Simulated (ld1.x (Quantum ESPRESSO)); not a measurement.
Ce: pseudopotential generation

- system: cerium (Ce, Z = 58), core [Kr] 4d10, reference valence 4f1 5s2 5p6 5d1 6s2 6p0, valence charge 12.
- method: RRKJ potential, LDA (PZ), fully relativistic, made with ld1.x (Quantum ESPRESSO) 7.5

## Outcome

| quantity | value |
| --- | --- |
| outcome | ended with an error |
| hardware | 1 CPU thread, shared host |
| wall time | 1.2 s |

## Diagnosis

The generator stopped with the message “compute_phi: phi has nodes before r_c”. In words: the RRKJ expansion in Bessel functions gave a pseudo-wave with a node inside its radius.

## Input file
```
 &input
   title='Ce', zed=58., rel=2, dft='PZ', iswitch=3,
   config='[Xe] 4f1 5d1 6s2 6p0', rel_dist='average',
   nld=7, rlderiv=4.25, eminld=-5.0, emaxld=5.0, deld=0.02
 /
 &inputp
   pseudotype=2, tm=.false., lloc=3,
   nlcc=.false.,
   file_pseudopw='Ce.UPF', file_wfcaegen='ae.wfc', file_wfcncgen='nc.wfc', file_beta='beta', file_chi='chi'
 /
4
5S  1  0   2.00   0.00  1.80  1.80  0.0
5P  2  1   6.00   0.00  2.20  2.20  0.0
5D  3  2   1.00   0.00  3.90  3.90  0.0
4F  4  3   1.00   0.00  1.20  1.20  0.0
 &test
   configts(1)='4f1 5s2 5p6 5d1 6s2 6p0'
 /
```

Run as:
```bash
ld1.x < Ce.in > Ce.out
```

## The program's output
```
     Program LD1 v.7.5
     --------------------------- All-electron run ----------------------------

     Ce
     dirac relativistic calculation

     atomic number is 58.00
     dft =PZ   lsd =0 sic =0 latt =0  beta=0.20 tr2=1.0E-14
     Exchange-correlation= PZ
                           (   1   1   0   0   0   0   0)
     mesh =1255 r(mesh) = 100.94310 a.u. xmin = -7.00 dx = 0.01250
     1 Ry =  13.60569312 eV, c = 137.03599908

     n l j   nl                  e(Ry)          e(Ha)          e(eV)
     Spin orbit split results
     1 0 0.5 1S 1( 2.00)     -2954.2574     -1477.1287    -40194.7197
     2 0 0.5 2S 1( 2.00)      -472.9048      -236.4524     -6434.1982
     2 1 0.5 2P 1( 2.00)      -446.6790      -223.3395     -6077.3773
     2 1 1.5 2P 1( 4.00)      -413.8960      -206.9480     -5631.3414
     3 0 0.5 3S 1( 2.00)      -101.7993       -50.8997     -1385.0506
     3 1 0.5 3P 1( 2.00)       -90.6725       -45.3362     -1233.6621
     3 1 1.5 3P 1( 4.00)       -84.2336       -42.1168     -1146.0562
     4 0 0.5 4S 1( 2.00)       -20.5704       -10.2852      -279.8741
     4 1 0.5 4P 1( 2.00)       -16.4385        -8.2193      -223.6579
     4 1 1.5 4P 1( 4.00)       -15.0455        -7.5227      -204.7038
     3 2 1.5 3D 1( 4.00)       -64.7098       -32.3549      -880.4211
     3 2 2.5 3D 1( 6.00)       -63.3255       -31.6628      -861.5878
     5 0 0.5 5S 1( 2.00)        -2.9893        -1.4946       -40.6709
     5 1 0.5 5P 1( 2.00)        -1.8552        -0.9276       -25.2418
     5 1 1.5 5P 1( 4.00)        -1.6494        -0.8247       -22.4417
     4 2 1.5 4D 1( 4.00)        -8.2513        -4.1257      -112.2649
     4 2 2.5 4D 1( 6.00)        -8.0074        -4.0037      -108.9464
     4 3 2.5 4F 1( 0.43)        -0.4260        -0.2130        -5.7955
     4 3 3.5 4F 1( 0.57)        -0.4014        -0.2007        -5.4614
     5 2 1.5 5D 1( 0.40)        -0.2429        -0.1215        -3.3051
     5 2 2.5 5D 1( 0.60)        -0.2280        -0.1140        -3.1018
     6 0 0.5 6S 1( 2.00)        -0.2856        -0.1428        -3.8852
     6 1 0.5 6P 1( 0.00)        -0.1139        -0.0569        -1.5495
     6 1 1.5 6P 1( 0.00)        -0.0996        -0.0498        -1.3546
     Averaged results
     1 0     1S 1( 2.00)     -2954.2574     -1477.1287    -40194.7197
     2 0     2S 1( 2.00)      -472.9048      -236.4524     -6434.1982
     2 1     2P 1( 6.00)      -424.8236      -212.4118     -5780.0201
     3 0     3S 1( 2.00)      -101.7993       -50.8997     -1385.0506
     3 1     3P 1( 6.00)       -86.3799       -43.1899     -1175.2581
     4 0     4S 1( 2.00)       -20.5704       -10.2852      -279.8741
     4 1     4P 1( 6.00)       -15.5098        -7.7549      -211.0218
     3 2     3D 1(10.00)       -63.8792       -31.9396      -869.1212
     5 0     5S 1( 2.00)        -2.9893        -1.4946       -40.6709
     5 1     5P 1( 6.00)        -1.7180        -0.8590       -23.3751
     4 2     4D 1(10.00)        -8.1050        -4.0525      -110.2738
     4 3     4F 1( 1.00)        -0.4119        -0.2060        -5.6046
     5 2     5D 1( 1.00)        -0.2340        -0.1170        -3.1831
     6 0     6S 1( 2.00)        -0.2856        -0.1428        -3.8852
     6 1     6P 1( 0.00)        -0.1043        -0.0522        -1.4196

     final scf error:  4.4E-15 reached in  27 iterations

     Etot =  -17717.215407 Ry,   -8858.607704 Ha, -241054.995828 eV

     Ekin =   19004.909640 Ry,    9502.454820 Ha,  258574.968399 eV
     Encl =  -43168.748748 Ry,  -21584.374374 Ha, -587340.747963 eV
     Eh   =    6853.426955 Ry,    3426.713477 Ha,   93245.623988 eV
     Exc  =    -406.803255 Ry,    -203.401628 Ha,   -5534.840251 eV

     normalization and overlap integrals

     s(1S/1S) =  1.000000  <r> =   0.0246  <r2> =    0.0008  r(max) =   0.0158
     s(2S/2S) =  1.000000  <r> =   0.1048  <r2> =    0.0130  r(max) =   0.0887
     s(2P/2P) =  1.000000  <r> =   0.0880  <r2> =    0.0095  r(max) =   0.0682
     s(2P/2P) =  1.000000  <r> =   0.0942  <r2> =    0.0108  r(max) =   0.0735
     s(3S/3S) =  1.000000  <r> =   0.2787  <r2> =    0.0889  r(max) =   0.2565
     s(3P/3P) =  1.000000  <r> =   0.2683  <r2> =    0.0837  r(max) =   0.2410
     s(3P/3P) =  1.000000  <r> =   0.2805  <r2> =    0.0912  r(max) =   0.2534
     s(4S/4S) =  1.000000  <r> =   0.6376  <r2> =    0.4591  r(max) =   0.5928
     s(4P/4P) =  1.000000  <r> =   0.6563  <r2> =    0.4902  r(max) =   0.6002
     s(4P/4P) =  1.000000  <r> =   0.6839  <r2> =    0.5320  r(max) =   0.6310
     s(3D/3D) =  1.000000  <r> =   0.2515  <r2> =    0.0747  r(max) =   0.2023
     s(3D/3D) =  1.000000  <r> =   0.2553  <r2> =    0.0768  r(max) =   0.2074
     s(5S/5S) =  1.000000  <r> =   1.5156  <r2> =    2.5826  r(max) =   1.3697
     s(5P/5P) =  1.000000  <r> =   1.7029  <r2> =    3.2894  r(max) =   1.4949
     s(5P/5P) =  1.000000  <r> =   1.7878  <r2> =    3.6279  r(max) =   1.5715
     s(4D/4D) =  1.000000  <r> =   0.7392  <r2> =    0.6341  r(max) =   0.6470
     s(4D/4D) =  1.000000  <r> =   0.7490  <r2> =    0.6509  r(max) =   0.6551
     s(4F/4F) =  1.000000  <r> =   1.0958  <r2> =    1.5960  r(max) =   0.7061
     s(4F/4F) =  1.000000  <r> =   1.1083  <r2> =    1.6374  r(max) =   0.7150
     s(5D/5D) =  1.000000  <r> =   2.9069  <r2> =   10.1942  r(max) =   2.1480
     s(5D/5D) =  1.000000  <r> =   2.9775  <r2> =   10.7105  r(max) =   2.2024
     s(6S/6S) =  1.000000  <r> =   4.3008  <r2> =   20.9438  r(max) =   3.6769
     s(6P/6P) =  1.000000  <r> =   5.6238  <r2> =   36.1690  r(max) =   4.7212
     s(6P/6P) =  1.000000  <r> =   5.9144  <r2> =   39.9973  r(max) =   4.9632

     ------------------------ End of All-electron run ------------------------

     --------------------- Generating NC pseudopotential ---------------------

      Generating local pot.: lloc=3, j= 2.50, matching radius rcloc =   1.2000

      Generating local pot.: lloc=3, j= 3.50, matching radius rcloc =   1.2000

     Fully relativistic calculation: |psi|^2

     Wfc 5S LC norm =  0.99978665 SC norm =  0.00021335 missing  0.00000000

     Wfc 5P LC norm =  0.99983016 SC norm =  0.00016984 missing  0.00000000

     Wfc 5P LC norm =  0.99984492 SC norm =  0.00015506 missing  0.00000002

     Wfc 5D LC norm =  0.99993852 SC norm =  0.00006147 missing  0.00000002

     Wfc 5D LC norm =  0.99994132 SC norm =  0.00005762 missing  0.00000106

      Wfc   5S  rcut= 1.803  Estimated cut-off energy=       39.86 Ry
     l=   0 Node at 0.52312072
      This function has    1 nodes for 0 < r <    1.803

 %%%%%%%%%%%%%%%%%%%%%%%%%%%%%%%%%%%%%%%%%%%%%%%%%%%%%%%%%%%%%%%%%%%%%%%%%%%%%%
     Error in routine compute_phi (1):
     phi has nodes before r_c
 %%%%%%%%%%%%%%%%%%%%%%%%%%%%%%%%%%%%%%%%%%%%%%%%%%%%%%%%%%%%%%%%%%%%%%%%%%%%%%

     stopping ...
```

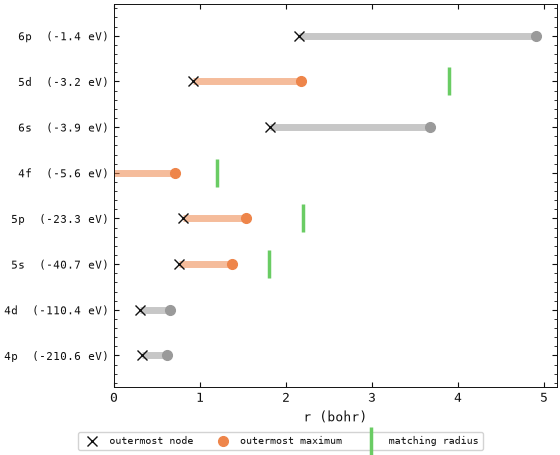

Fig. 1: Outer shells of the all-electron reference atom: each bar runs from the outermost node (or the nucleus) to the outermost maximum of u(r); the tick is the radius chosen for the pseudo-wave. Shells without a tick have no pseudo-wave of their own. Levels, nodes and maxima are from ld1.x, scalar-relativistic.

- Radii against the shells: 5s: 1.80 bohr, outside the maximum; 5p: 2.20 bohr, outside the maximum; 4f: 1.20 bohr, outside the maximum; 5d: 3.90 bohr, outside the maximum.
